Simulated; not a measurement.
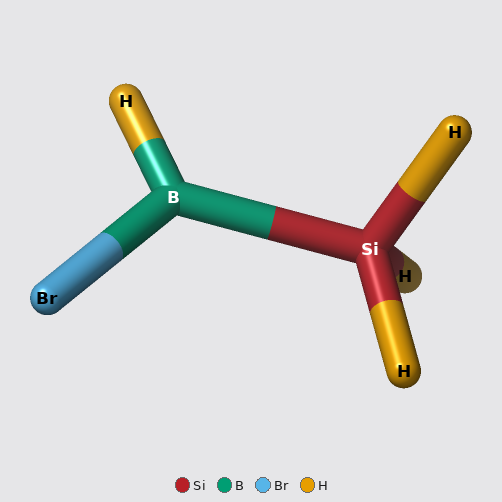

Computed geometry: PBE0-D4/def2-TZVP optimisation. No frequency run is at hand to confirm it as a minimum. Level of theory: RKS PBE0-D4/def2-TZVPP.

Predict the main results.

The species is BBrH4Si.
- HOMO energy (Kohn–Sham orbital): −7.81 eV
- LUMO energy (Kohn–Sham orbital): −2.44 eV
- HOMO–LUMO gap: 5.37 eV
- dispersion correction: −11.0 kJ/mol

Cost: a run of the PBE0-D4/def2-TZVPP calculation behind this (7 atoms in its input) needed 4.2 s of wall time on 2 threads of Intel Xeon Platinum 8175M. The host was shared with other jobs. The program was a development build.
